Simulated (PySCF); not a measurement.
# C₂H₁₀AlNSi: what the fields show

Input file:

```
{"job": {"kind": "uv", "xc": "CAM-B3LYP", "basis": "def2-SVPD", "ip": false, "nstates": 15}, "charge": 0, "multiplicity": 1}
Al     0.645424    -0.156148     0.009653
C      2.137843    -1.127190    -0.804391
C      0.764744     0.868577     1.669344
N     -0.935757    -0.260953    -0.848123
Si    -2.494472     0.394789    -0.453663
H      3.067081    -1.045875    -0.218466
H      1.907995    -2.201136    -0.911525
H      2.356611    -0.752000    -1.819024
H      1.785263     1.245349     1.844710
H      0.508332     0.233169     2.535371
H      0.074974     1.727021     1.690824
H     -0.932287    -0.824527    -1.697161
H     -3.517199    -0.662831    -0.160799
H     -2.344213     1.246463     0.764651
H     -3.057128     1.239182    -1.557408
```

Command:

```sh
OMP_NUM_THREADS=1 python probes_run.py task.json out
```

Geometry: PBE0-D3(BJ)/def2-SVP.

All numbers below come from PySCF 2.14.0, CAM-B3LYP/def2-SVPD, SCF density, gas phase.

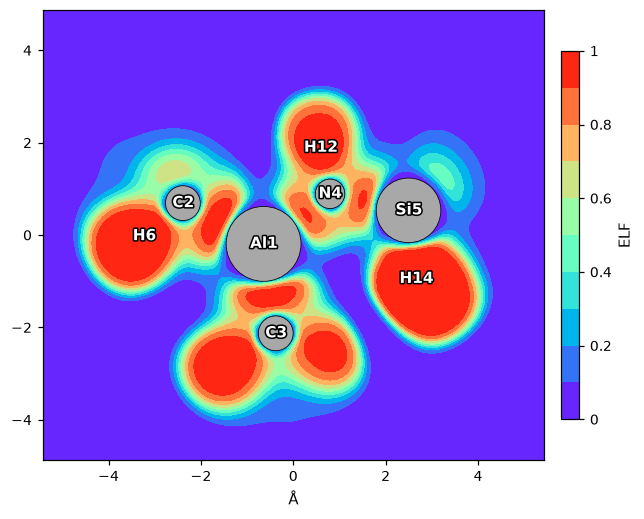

Figure 1. Electron localisation function on the plane of atoms Si5, N4 and H12. Grey discs cover the atomic cores.

Interpret the plot.

- The section cuts through Al, C, N, Si and H sites.
- Si–N (1.74 Å): the ELF peaks at about 0.90 between the atoms; a polar covalent bond.
- Al–N (1.80 Å): the ELF peaks at about 0.90 in the valence shell of N, 0.7 Å from its nucleus, and is about 0.65 at the midpoint.
- C–Al (1.95 Å): the ELF peaks at about 0.95 between the atoms (a shared but strongly polarised pair).
- N–H (1.02 Å): the ELF climbs to about 1 towards the hydrogen, as it does in any bond to H (a covalent bond by its length).
- C–H (1.10 Å): the ELF climbs to about 1 towards the hydrogen; a covalent bond by its length.

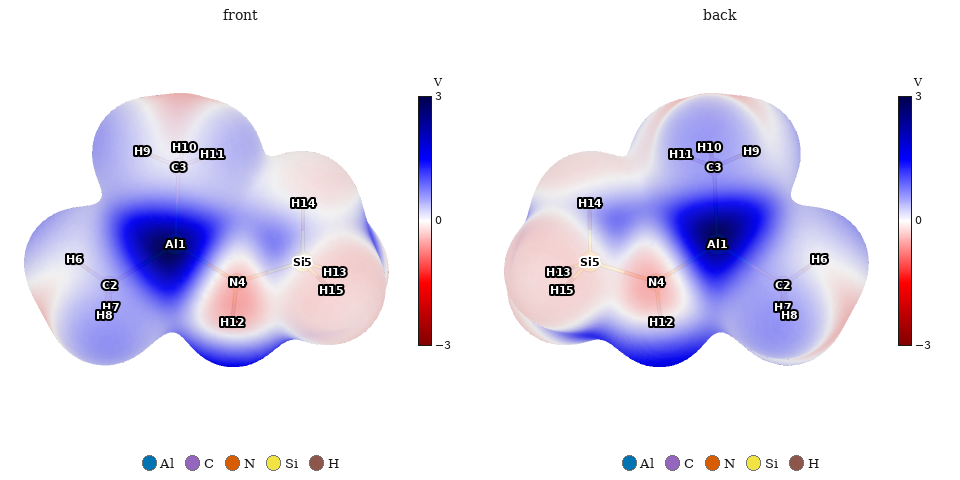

Figure 2. The molecular electrostatic potential painted on the density surface at 0.002 e/bohr³, seen from the front and from behind; the colour scale runs from red (negative) to blue (positive).

Which sites attract a positive test charge, and which a negative one?

A positive charge is drawn to the negative regions and a negative charge to the positive ones. The most negative region (about −0.4 V, or −9 kcal/mol for a unit charge) lies over N4, the most positive (about +2.8 V, or +65 kcal/mol for a unit charge) over Al1.

How polar is the molecule by this calculation?

Its dipole moment is 1.07 D.

The TDDFT CAM-B3LYP/def2-SVPD run behind this (15 atoms in its input) took 26 s (wall time) on one thread of Intel Xeon 6975P-C, with a peak memory of 0.92 GiB. The host was shared with other jobs.
